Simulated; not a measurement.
# C2H10AlClSi2: molecular dynamics, part 2 of 2

Aim: follow the molecule's vibrations and see whether its bonds hold. The start is relaxed first. Runs: 160 steps of 0.25 fs at constant energy (fourth-order Milne integrator), with velocities drawn for 500 K; 245 steps of 0.5 fs under a Langevin thermostat at 1000 K. SMILES of the start: C[Si]([AlH2])([SiH3])CCl.

RKS PBE/STO-3G. The steps go on from the part before.

### Step 7. Positions and forces

Positions (Å) and forces (eV/Å):

```xyz
16
time_fs=6.8 T=311 dE=0.3413
C    -0.702   -1.309   -1.224    0.750    0.619    1.218
Si   -0.048   -0.064    0.129   -1.435   -1.579    0.121
Al   -0.411   -1.018    2.260    0.747    0.052   -1.383
Si    2.066    0.449   -0.302   -0.102    0.412   -0.070
C    -1.153    1.449   -0.057   -0.177    1.590    0.802
Cl   -1.003    2.325   -1.705   -0.287   -0.256   -0.171
H    -0.018   -2.180   -1.208   -0.651   -0.318    0.143
H    -1.777   -1.562   -1.026    0.846   -0.153   -0.402
H    -0.560   -0.873   -2.215   -0.443    0.294   -0.432
H     0.124   -2.400    2.550   -0.059   -0.117    0.063
H    -1.047   -0.184    3.290   -0.520    0.449    0.795
H     2.507    1.606    0.437    0.202    0.126    0.309
H     2.845   -0.697    0.001    0.693   -0.667    0.532
H     2.361    0.689   -1.670   -0.004    0.286   -0.938
H    -0.854    2.285    0.624    0.186   -0.413    0.066
H    -2.237    1.321    0.196    0.253   -0.326   -0.653
16
time_fs=13.2 T=257 dE=0.4391
C    -0.684   -1.312   -1.185    1.760    1.580   -1.245
Si   -0.029   -0.038    0.124   -2.137   -1.508    0.416
Al   -0.423   -1.046    2.247    0.218    1.007   -0.307
Si    2.071    0.444   -0.298    1.692   -0.508   -1.152
C    -1.162    1.473   -0.053    0.519    0.383   -0.163
Cl   -1.029    2.339   -1.710   -0.409   -0.336   -0.155
H    -0.024   -2.191   -1.141   -0.329   -0.403    0.053
H    -1.727   -1.571   -1.015   -0.486   -0.326    0.020
H    -0.560   -0.902   -2.255   -0.433   -0.469    1.542
H     0.200   -2.401    2.558   -0.204    0.105    0.015
H    -1.167   -0.190    3.304    0.230   -0.558   -0.372
H     2.553    1.642    0.392    0.048   -0.343    0.100
H     2.813   -0.800    0.065   -0.143    0.902    0.180
H     2.434    0.594   -1.733   -0.416    0.106    0.648
H    -0.802    2.285    0.571    0.321    0.567    0.964
H    -2.220    1.334    0.243   -0.230   -0.199   -0.545
16
time_fs=20.0 T=306 dE=0.3506
C    -0.621   -1.277   -1.164   -1.514   -2.017    1.865
Si   -0.040   -0.033    0.126   -1.013   -0.358    0.599
Al   -0.431   -1.060    2.228    0.060    0.899    0.035
Si    2.099    0.432   -0.309    0.795   -0.501   -0.312
C    -1.153    1.520   -0.045    0.972    0.493    0.550
Cl   -1.062    2.351   -1.718   -0.266   -0.226   -0.051
H    -0.076   -2.243   -1.069    0.227    0.460   -0.241
H    -1.693   -1.606   -1.007    0.739    0.592    0.154
H    -0.608   -0.965   -2.172    0.497    0.791   -1.961
H     0.250   -2.387    2.567   -0.249    0.222   -0.060
H    -1.266   -0.263    3.278    0.391   -0.597   -0.526
H     2.609    1.637    0.361   -0.026   -0.377   -0.011
H     2.773   -0.801    0.160    0.104    0.720    0.015
H     2.458    0.513   -1.732   -0.242    0.123    0.303
H    -0.723    2.326    0.619   -0.702   -0.516   -0.113
H    -2.221    1.324    0.216    0.226    0.293   -0.246
16
time_fs=26.8 T=288 dE=0.3828
C    -0.596   -1.291   -1.116   -0.299    0.100   -2.680
Si   -0.065   -0.034    0.137    0.759    0.719    0.612
Al   -0.437   -1.060    2.207    0.650    0.161   -0.737
Si    2.138    0.414   -0.324   -1.449    0.064    0.879
C    -1.114    1.576   -0.026   -0.185   -1.165   -0.557
Cl   -1.097    2.359   -1.726    0.119   -0.036    0.192
H    -0.090   -2.255   -1.024    0.829   -0.100   -0.137
H    -1.615   -1.582   -0.972   -1.662   -0.089    0.410
H    -0.594   -0.961   -2.222    0.517   -0.390    1.687
H     0.268   -2.348    2.568    0.000   -0.086   -0.057
H    -1.323   -0.409    3.194   -0.557    0.314    0.578
H     2.663    1.586    0.332    0.095    0.308    0.116
H     2.758   -0.717    0.265    0.850   -0.704    0.263
H     2.452    0.449   -1.704    0.234    0.062   -0.993
H    -0.723    2.327    0.675   -0.228    0.464    0.222
H    -2.194    1.352    0.156    0.326    0.379    0.202
16
time_fs=33.2 T=317 dE=0.3320
C    -0.596   -1.315   -1.129   -1.390   -0.869    1.924
Si   -0.080   -0.026    0.155    1.602    0.539   -0.387
Al   -0.435   -1.057    2.179   -0.107    0.193    0.253
Si    2.158    0.396   -0.328   -0.662   -0.630    0.567
C    -1.075    1.601   -0.020    0.038   -0.188   -0.127
Cl   -1.130    2.367   -1.731    0.457    0.073    0.252
H    -0.013   -2.258   -1.002   -0.227    0.455   -0.106
H    -1.679   -1.554   -0.901    0.903   -0.046   -0.642
H    -0.515   -0.982   -2.139    0.074    0.450   -1.444
H     0.284   -2.319    2.561    0.210   -0.219   -0.083
H    -1.436   -0.524    3.169   -0.157    0.151    0.089
H     2.724    1.569    0.314   -0.137    0.275   -0.152
H     2.838   -0.699    0.385    0.097    0.122   -0.558
H     2.467    0.396   -1.771   -0.008   -0.053    0.525
H    -0.763    2.365    0.739    0.009   -0.050   -0.594
H    -2.142    1.422    0.123   -0.704   -0.202    0.484
16
time_fs=40.0 T=213 dE=0.5186
C    -0.629   -1.353   -1.105    1.561    1.959   -0.622
Si   -0.072   -0.010    0.169    1.401    0.059   -0.951
Al   -0.434   -1.051    2.154   -0.919   -0.120    1.534
Si    2.169    0.368   -0.322    0.303   -0.301    0.670
C    -1.046    1.617   -0.019   -1.811    0.070    0.118
Cl   -1.159    2.376   -1.734    0.577    0.052    0.219
H     0.045   -2.219   -0.989   -0.536   -0.321    0.210
H    -1.680   -1.545   -0.901   -0.497   -0.705   -0.496
H    -0.429   -0.970   -2.155   -0.793   -0.411    0.965
H     0.326   -2.313    2.541    0.048    0.184   -0.192
H    -1.568   -0.622    3.152    0.737   -0.138   -0.718
H     2.765    1.585    0.273   -0.510   -0.177   -0.414
H     2.938   -0.671    0.437   -0.431    0.357   -0.844
H     2.484    0.334   -1.782   -0.123   -0.071    0.878
H    -0.796    2.407    0.733    0.506   -0.033   -0.557
H    -2.148    1.472    0.150    0.487   -0.403    0.200
```

Reading of run 1. The temperature starts at 500 K and averages 300 K in the second half, where it ranges from 213 to 354 K; a mean near half the start is what vibrations about a minimum give, since they share energy equally between motion and strain. The total energy strays from its start by at most 0.00 meV/atom, under 0.1 % of the mean kinetic energy, which is good for a step of 0.25 fs. The bonds all hold.

### Step 8. Run 2

245 steps of 0.5 fs under a Langevin thermostat at 1000 K, starting from the last frame of an earlier run, with new velocities.

input.yaml

```yaml
crystal:
  periodic: [false, false, false]
  atoms:
    - { symbol: C, position_ang: [-0.629229, -1.353541, -1.105526] }
    - { symbol: Si, position_ang: [-0.071954, -0.009745, 0.168477] }
    - { symbol: Al, position_ang: [-0.434543, -1.051054, 2.154281] }
    - { symbol: Si, position_ang: [2.168768, 0.368202, -0.322009] }
    - { symbol: C, position_ang: [-1.045587, 1.616708, -0.019106] }
    - { symbol: Cl, position_ang: [-1.158823, 2.375627, -1.73405] }
    - { symbol: H, position_ang: [0.04471, -2.219327, -0.988585] }
    - { symbol: H, position_ang: [-1.680219, -1.544724, -0.901458] }
    - { symbol: H, position_ang: [-0.428732, -0.970192, -2.15493] }
    - { symbol: H, position_ang: [0.326253, -2.312885, 2.540595] }
    - { symbol: H, position_ang: [-1.568299, -0.621673, 3.151638] }
    - { symbol: H, position_ang: [2.765321, 1.584633, 0.273445] }
    - { symbol: H, position_ang: [2.937468, -0.671151, 0.437409] }
    - { symbol: H, position_ang: [2.484175, 0.333869, -1.782217] }
    - { symbol: H, position_ang: [-0.79617, 2.40734, 0.733133] }
    - { symbol: H, position_ang: [-2.147658, 1.472213, 0.150254] }
basis:
  gaussian: { orbitals: STO-3G }
hamiltonian:
  xc: pbe
md:
  timestep: 0.5
  n_steps: 245
  ensemble: nvt_langevin
  temperature: 1000.0
  initial_velocities: maxwell_boltzmann
  seed: 632064
  friction: 0.001
```

The run is started by

```sh
dft run input.yaml --threads 1 --pin off --max-ram 2048MiB --backend cpu --events-out ev --progress --plain --runs-dir out
```

What it wrote, shortened:

```text
Warning: RAYON_NUM_THREADS=1 ignored (pool sized by the plan → 1); use --threads N
[...]
Functional definition: PBE
[...]
743 factors; integrals over basis functions are off by at most 1.5e-5 eV
[...]
mean field -36666.59574074 eV, -1347.4725399609 hartree, gradient 5.6e-5 eV, S^2 0.000000; 0 other end points of the search recorded, 0 dependent functions left out
[...]
reference -36666.59577159 eV, -1347.4725410946 hartree; 40, 40 occupied and 16, 16 virtual orbitals, 743 factors
md step     0: t =     0.00 fs  T =   937.5 K  F+E_penalty+E_count = -36666.59574074 eV  E_kin = 1.938900 eV  (22 SCF iters)
[...]
md step    30: t =    15.00 fs  T =   685.5 K  F+E_penalty+E_count = -36666.02726406 eV  E_kin = 1.417797 eV  (26 SCF iters)
[...]
md step    60: t =    30.00 fs  T =   750.0 K  F+E_penalty+E_count = -36666.06431445 eV  E_kin = 1.551108 eV  (26 SCF iters)
[...]
md step    90: t =    45.00 fs  T =   499.3 K  F+E_penalty+E_count = -36665.58376619 eV  E_kin = 1.032662 eV  (23 SCF iters)
[...]
md step   120: t =    60.00 fs  T =   692.1 K  F+E_penalty+E_count = -36665.91334952 eV  E_kin = 1.431425 eV  (26 SCF iters)
md step   121: t =    60.50 fs  T =   714.5 K  F+E_penalty+E_count = -36665.93619872 eV  E_kin = 1.477662 eV  (26 SCF iters)
```

### Step 9. The log goes on: dynamics from the last frame of an earlier run

Output, continued, shortened:

```text
md step   122: t =    61.00 fs  T =   705.4 K  F+E_penalty+E_count = -36665.94164687 eV  E_kin = 1.458890 eV  (26 SCF iters)
[...]
md step   153: t =    76.50 fs  T =   597.2 K  F+E_penalty+E_count = -36665.63333910 eV  E_kin = 1.235097 eV  (26 SCF iters)
[...]
md step   184: t =    92.00 fs  T =   698.1 K  F+E_penalty+E_count = -36665.78763551 eV  E_kin = 1.443847 eV  (26 SCF iters)
[...]
md step   215: t =   107.50 fs  T =   634.6 K  F+E_penalty+E_count = -36665.73211549 eV  E_kin = 1.312422 eV  (25 SCF iters)
[...]
md step   244: t =   122.00 fs  T =   598.2 K  F+E_penalty+E_count = -36665.56081463 eV  E_kin = 1.237215 eV  (26 SCF iters)
[...]
md step   245: t =   122.50 fs  T =   622.0 K  F+E_penalty+E_count = -36665.60980395 eV  E_kin = 1.286323 eV  (24 SCF iters)
Total energy: -36665.60983382 eV, -1347.4363085500 hartree
[...]
Atom 6 at     0.659191    -2.290538    -0.957598 Å, force    -2.013937     0.876065    -0.483868 eV/Å
Atom 7 at    -1.115448    -2.440375    -1.481360 Å, force     0.843302     1.190355     0.801903 eV/Å
Atom 8 at    -0.013863    -1.301464    -2.217344 Å, force     0.217874     1.231373    -1.324500 eV/Å
Atom 9 at    -0.201849    -2.092203     3.149920 Å, force    -0.084218     0.262666    -0.050019 eV/Å
Atom 10 at    -0.043880     0.682042     3.044222 Å, force    -0.402631    -1.345765    -0.178841 eV/Å
Atom 11 at     1.668530     1.886269     0.282010 Å, force    -0.083779     0.618831    -0.329487 eV/Å
Atom 12 at     2.632291     0.057401     1.040797 Å, force    -0.158456    -0.433902    -0.473373 eV/Å
Atom 13 at     2.129974     0.139606    -1.304687 Å, force     0.811559     0.028633    -0.834366 eV/Å
Atom 14 at    -1.049546     1.861691     0.765835 Å, force    -0.848430    -0.231630    -1.571561 eV/Å
Atom 15 at    -2.274850     1.224812    -0.553961 Å, force    -2.145565     0.159894     0.314679 eV/Å
Dipole moment:    -0.328921    -0.625187     0.642088 e Å
```

Run time: 21 min. Hardware: 1 thread of Arm Neoverse V1, shared host; peak memory 0.11 GiB.

### Step 10. What the atoms did

One step in 13; energies are changes from step 0:

| time (fs) | T (K) | potential energy change (meV/atom) |
| --- | --- | --- |
| 0.0 | 938 | 0.0 |
| 6.5 | 630 | 41.1 |
| 13.0 | 692 | 36.9 |
| 19.5 | 635 | 40.6 |
| 26.0 | 657 | 40.5 |
| 32.5 | 527 | 61.1 |
| 39.0 | 584 | 52.2 |
| 45.5 | 468 | 66.9 |
| 52.0 | 623 | 45.0 |
| 58.5 | 653 | 49.8 |
| 65.0 | 637 | 55.2 |
| 71.5 | 774 | 37.5 |
| 78.0 | 660 | 51.8 |
| 84.5 | 877 | 19.1 |
| 91.0 | 682 | 50.3 |
| 97.5 | 672 | 50.8 |
| 104.0 | 704 | 42.4 |
| 110.5 | 617 | 60.4 |
| 117.0 | 365 | 91.9 |
| 122.5 | 622 | 61.6 |

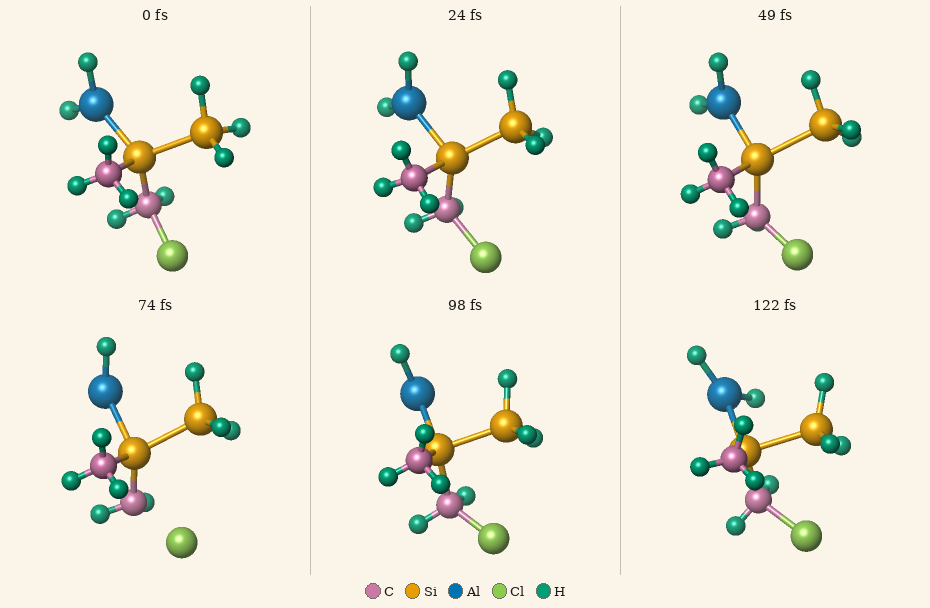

The system at six times, viewed from a chosen angle. Sticks join atoms within a bonding distance in each frame.

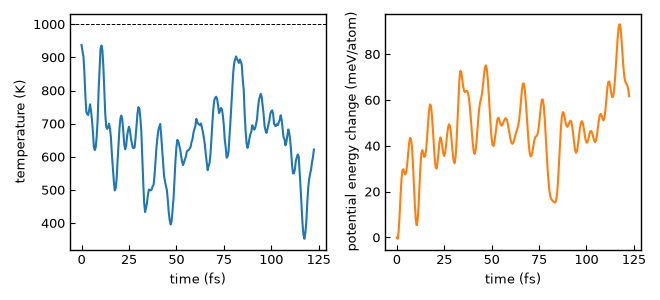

Traces against time; each panel has its own scale. The dashed line is the set temperature.

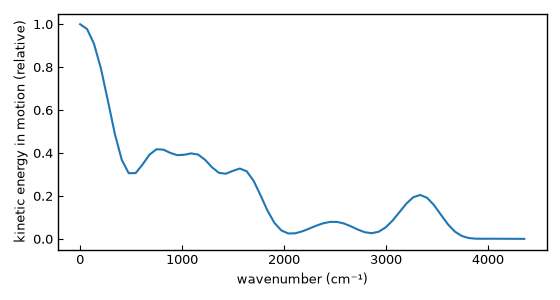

Power spectrum of the mass-weighted velocities; a run of 122 fs resolves no finer than about 540 cm⁻¹.

### Step 11. Snapshots as a file

Positions (Å) and forces (eV/Å):

```xyz
16
time_fs=20.5 T=716 dE=0.4895
C    -0.826   -1.296   -1.049    0.501    0.770   -0.235
Si    0.012   -0.015    0.083   -2.521   -0.037    0.697
Al   -0.364   -1.058    2.135    0.946    0.671   -0.541
Si    2.179    0.374   -0.103   -0.698   -0.125   -0.243
C    -1.329    1.385   -0.200    1.435    1.284    0.682
Cl   -1.115    2.426   -1.796   -0.470   -1.008    0.165
H    -0.317   -2.255   -0.904   -0.329   -0.546   -0.188
H    -1.890   -1.319   -0.690    0.655   -0.427   -0.759
H    -0.745   -1.000   -2.127   -0.428   -0.346    0.611
H     0.636   -2.154    2.430   -0.205   -0.269    0.125
H    -1.240   -0.475    3.187   -0.541   -0.006    0.444
H     2.364    1.744    0.259    0.642    0.473    0.610
H     2.856   -0.695    0.577    0.403    0.118    0.790
H     2.631    0.214   -1.413    0.514    0.023   -1.669
H    -1.320    2.289    0.470    0.167   -0.939    0.407
H    -2.326    0.901   -0.061   -0.071    0.364   -0.896
16
time_fs=41.0 T=690 dE=0.5830
C    -0.954   -1.358   -1.107   -0.751    0.580    0.392
Si   -0.127   -0.056    0.069    0.951   -0.209    0.279
Al   -0.257   -0.970    2.172   -1.959   -0.856    0.746
Si    2.173    0.408    0.037    0.229    0.740   -0.906
C    -1.386    1.315   -0.336   -0.789    0.629    1.002
Cl   -1.055    2.408   -1.799    0.158    0.012   -0.051
H    -0.577   -2.393   -1.000   -0.053    0.087   -0.037
H    -2.100   -1.342   -0.866    2.148   -0.193   -0.653
H    -0.779   -1.010   -2.154   -0.405   -0.403    0.309
H     0.390   -2.332    2.378    0.428    0.301   -0.015
H    -1.448   -0.751    3.178    0.985    0.335   -0.552
H     2.420    1.771    0.565   -0.338   -0.409   -0.341
H     2.822   -0.391    1.075   -0.170   -0.286   -0.188
H     3.025    0.306   -1.212   -0.882   -0.068    0.940
H    -1.821    2.005    0.469    0.956   -0.740   -0.675
H    -2.222    0.657   -0.638   -0.507    0.479   -0.249
16
time_fs=61.0 T=705 dE=0.6541
C    -0.875   -1.433   -1.135   -1.313   -1.219    0.417
Si   -0.195   -0.118    0.047   -0.951    0.009   -0.326
Al   -0.249   -0.928    2.216    0.927    0.216   -0.962
Si    2.075    0.434    0.094   -1.736   -0.162    0.925
C    -1.527    1.289   -0.347    2.830    0.530    0.503
Cl   -0.933    2.370   -1.818   -0.023   -0.074    0.946
H    -0.393   -2.440   -0.965   -0.531    0.656   -0.225
H    -2.021   -1.522   -0.886    2.254   -0.053   -0.521
H    -0.810   -1.208   -2.217    0.124    0.124    0.136
H     0.880   -1.836    2.606   -0.040   -0.609   -0.026
H    -0.829   -0.165    3.307   -0.981    0.643    1.103
H     2.274    1.749    0.627   -0.038    0.752   -0.192
H     2.572   -0.344    1.219    0.183   -0.378   -0.249
H     2.861    0.224   -1.060    0.662   -0.190   -0.937
H    -1.549    1.858    0.628   -0.615    0.598   -1.101
H    -2.510    1.061   -0.757   -0.752   -0.844    0.510
16
time_fs=81.5 T=903 dE=0.2670
C    -0.668   -1.580   -1.221   -1.427   -1.960    1.026
Si   -0.300   -0.196    0.036    0.418   -0.533    1.515
Al   -0.187   -0.815    2.298   -1.617    0.425    0.032
Si    1.867    0.455    0.107    0.228    0.098   -2.074
C    -1.399    1.304   -0.289    0.995    1.599   -0.093
Cl   -0.800    2.323   -1.811   -0.257   -0.417    0.593
H     0.013   -2.485   -1.066   -0.884    1.053    0.041
H    -1.784   -1.964   -1.159    2.312    0.786    0.069
H    -0.520   -1.287   -2.250    0.166    0.547   -0.984
H     0.506   -2.125    2.650    0.051    0.252    0.101
H    -0.964    0.083    3.352    0.919   -0.718   -0.697
H     1.986    1.929    0.235    0.216   -0.732    0.424
H     2.577   -0.393    1.053    0.074    0.470    0.483
H     2.523    0.087   -1.168   -0.134    0.298    0.437
H    -1.443    2.109    0.539   -0.200   -1.358   -1.025
H    -2.384    0.960   -0.615   -0.861    0.190    0.152
16
time_fs=102.0 T=694 dE=0.7404
C    -0.396   -1.666   -1.260   -1.517   -2.716    0.511
Si   -0.387   -0.351    0.138    0.467    1.135   -1.453
Al   -0.252   -0.740    2.339    0.183   -1.263    0.025
Si    1.718    0.450    0.008    1.145    0.294    0.133
C    -1.340    1.327   -0.297    3.558    0.022    0.605
Cl   -0.670    2.265   -1.784   -0.616   -0.639   -1.066
H     0.365   -2.543   -1.191   -1.185    1.604    0.516
H    -1.431   -2.169   -1.428    1.598    0.750    0.557
H    -0.183   -1.218   -2.210    0.366    0.948   -1.174
H     0.274   -2.077    2.783   -0.020   -0.231    0.027
H    -0.363    0.313    3.345   -0.251    1.018    0.690
H     1.747    1.891    0.275   -0.021   -0.216   -0.054
H     2.493   -0.129    1.113    0.033    0.041   -0.155
H     2.522    0.216   -1.213   -0.469   -0.026    0.398
H    -0.988    2.200    0.337   -1.395   -1.585    0.910
H    -2.377    1.061   -0.310   -1.874    0.863   -0.470
16
time_fs=122.5 T=622 dE=0.9859
C    -0.296   -1.665   -1.254    0.742   -4.109    0.515
Si   -0.434   -0.429    0.113    1.060    1.108    1.538
Al   -0.335   -0.753    2.430    0.295    1.099   -0.484
Si    1.683    0.482   -0.005   -0.390   -0.488    1.626
C    -1.279    1.244   -0.181    2.546    0.654   -0.537
Cl   -0.557    2.201   -1.772   -0.388   -0.620    1.470
H     0.659   -2.291   -0.958   -2.014    0.876   -0.484
H    -1.115   -2.440   -1.481    0.843    1.190    0.802
H    -0.014   -1.302   -2.217    0.218    1.231   -1.325
H    -0.202   -2.092    3.150   -0.084    0.263   -0.050
H    -0.044    0.682    3.044   -0.403   -1.346   -0.179
H     1.669    1.886    0.282   -0.084    0.619   -0.330
H     2.632    0.057    1.041   -0.159   -0.434   -0.473
H     2.130    0.140   -1.305    0.812    0.029   -0.834
H    -1.050    1.862    0.766   -0.848   -0.232   -1.572
H    -2.275    1.225   -0.554   -2.146    0.160    0.315
```

On run 2: Against a set 1000 K the second half averages 675 K with a spread of 111 K; 50 meV/atom has gone into potential energy, and a thermostat that acts over some 1000 fs has not made it up in 122 fs. No bond forms or breaks.

### Step 12. Results

The summary covers parts 1 to 2.

| quantity | value |
| --- | --- |
| relaxation of the start | 15 moves, 0.709 eV lower |
| run 1: length | 160 steps of 0.25 fs |
| run 1: temperature, first and last step | 500 and 213 K |
| run 1: temperature, second half | mean 300 K, from 213 to 354 K |
| run 1: potential energy, second half | +23 meV/atom from this run's first step |
| run 1: largest change of the total energy | 0.00 meV/atom |
| run 1: bonds formed or broken | 0 |
| run 2: length | 245 steps of 0.5 fs |
| run 2: temperature, first and last step | 938 and 622 K |
| run 2: temperature, second half | mean 675 K, from 353 to 903 K |
| run 2: potential energy, second half | +50 meV/atom from this run's first step |
| run 2: bonds formed or broken | 0 |

Mean temperatures of the second halves: 300 K, 675 K. No bond formed or broke in any run. A run of 122 fs with 16 atoms shows the motion but fixes no equilibrium value. The nuclei move classically, without zero-point motion, which matters most for hydrogen. In so small a basis the energies are only a sketch.
